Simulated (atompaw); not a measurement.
Pseudopotential generation, with input and output: Au

System: gold (Au, Z = 79), core [Xe] 4f14, reference valence 5d9 6s2 6p0, valence charge 11.
Method: PAW (atompaw) potential, LDA (PW92), scalar-relativistic, made with atompaw 4.2.0.5.

### The input
```
Au 79
LDA-PW scalarrelativistic loggrid 2001 logderivrange -3 5 201
6 6 5 4 0 0
6 1 0
5 2 9
0 0 0
c
c
c
c
c
v
c
c
c
c
v
c
c
v
c
2
3.00 2.20 2.35 2.75
y
0.75
n
y
2.8
n
y
-0.25
n
custom rrkj gramschmidtortho besselshape
bessel
2.40
3.00
3.00
3.00
1.35
1.35
```

The lines that ask for output files, and the closing END, are left off the end of the input.

Hardware: 1 CPU thread, shared host.

Run as:
```bash
atompaw < Au.input > Au.log
```

### The program's output
```
 Completed calculations for Au (AE)

 Exchange-correlation type: LDA, Perdew-Wang correlation

 Radial integration grid is logarithmic
 r0 =   8.6915222E-05 h =   6.8663025E-03   n =      2001 rmax =   8.0000000E+01

 Scalar relativistic calculation

 AEatom converged in  32 iterations
   nz     =  79.00
   delta  =       8.261447522200E-16

 All Electron Orbital energies:
  n  l      occupancy      energy
  1  0      2.0000000E+00 -5.9332942E+03
  2  0      2.0000000E+00 -1.0471397E+03
  3  0      2.0000000E+00 -2.4729525E+02
  4  0      2.0000000E+00 -5.3798723E+01
  5  0      2.0000000E+00 -8.2060332E+00
  6  0      2.0000000E+00 -5.1123425E-01
  2  1      6.0000000E+00 -9.0553535E+02
  3  1      6.0000000E+00 -2.0623423E+02
  4  1      6.0000000E+00 -4.0332228E+01
  5  1      6.0000000E+00 -4.6136725E+00
  6  1      0.0000000E+00 -9.1178729E-02
  3  2      1.0000000E+01 -1.6232915E+02
  4  2      1.0000000E+01 -2.4171006E+01
  5  2      9.0000000E+00 -6.7312986E-01
  4  3      1.4000000E+01 -6.2158079E+00

 Total energy
   Total                    :   -38002.61120964307338

 ---
 Completed calculations for Au (SC)

 Exchange-correlation type: LDA, Perdew-Wang correlation

 Radial integration grid is logarithmic
 r0 =   8.6915222E-05 h =   6.8663025E-03   n =      2001 rmax =   8.0000000E+01

 Scalar relativistic calculation

 SCatom converged in   2 iterations
   nz     =  79.00
   delta  =       2.597709958627E-18

 Valence Electron Orbital energies:
  n  l      occupancy      energy
   6  0      2.0000000E+00 -5.1123425E-01
   6  1      0.0000000E+00 -9.1178729E-02
   5  2      9.0000000E+00 -6.7312986E-01

 Total energy
   Total                    :   -38002.61120964162546
   Valence                  :     -753.78359435652237

 PAW parameters:
       lmax =            2
         rc =    3.0038841556484557
        irc =         1523
   rc_shape =    2.2054070162984312
    rc_vloc =    2.3621629898802050
    rc_core =    2.7662927162421749
   Vloc: truncated form - Vps(r)=A.sin(qr)/r for r<rc
   Projector type: RRKJ pseudization + Gram-Schmidt ortho.
   Bessel compensation charge shape zeroed at   2.2054E+00

 Number of basis functions     6
 No.   n  nodes  l      Energy         Cp coeff         Occ
  1    6    5    0   -0.5112343E+00  0.1000000E+01  0.2000000E+01
  2  999    6    0    0.7500000E+00 -0.8971640E-02  0.0000000E+00
  3    6    4    1   -0.9117873E-01  0.1000000E+01  0.0000000E+00
  4  999    5    1    0.2800000E+01  0.2705136E+00  0.0000000E+00
  5    5    2    2   -0.6731299E+00  0.1000000E+01  0.9000000E+01
  6  999    3    2   -0.2500000E+00  0.2507504E-02  0.0000000E+00

 Eigenvalues of overlap operator (in the basis of projectors):
    1       -3.38410769E-03
    2        6.71714374E-02
    3        2.72251287E-01
    4        1.05322833E+00
    5        1.88170317E+00
    6        4.11661783E+00

The overlap operator has at least one negative eigenvalue!
It might be not positive definite...
Program is stopping.
This probably means that your projectors are too similar
or that your PAW basis is incomplete.
Advice: try to change your input parameters (f.i. : reference energies).
```

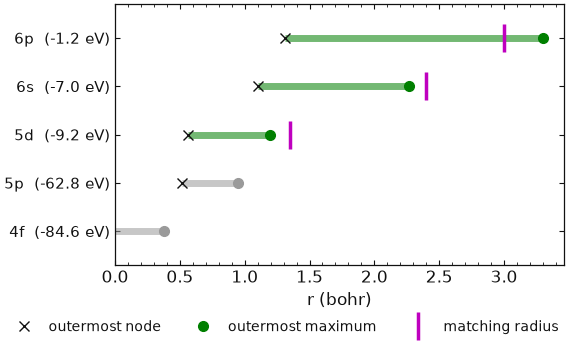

Fig. 1: Outer shells of the all-electron reference atom: each bar runs from the outermost node (or the nucleus) to the outermost maximum of u(r); the tick is the radius chosen for the pseudo-wave. Shells without a tick have no pseudo-wave of their own. Levels, nodes and maxima are from ld1.x, scalar-relativistic.

- Radii against the shells: 5d: 1.35 bohr, outside the maximum; 6s: 2.40 bohr, outside the maximum; 6p: 3.00 bohr, between node and maximum.

### Outcome

```
 quantity                value
  outcome  ended with an error
wall time                8.5 s
```

### What went wrong

The generator stopped with the message “atompaw: The overlap operator has at least one negative eigenvalue!”. In words: the overlap operator built from these waves and projectors is not positive definite.
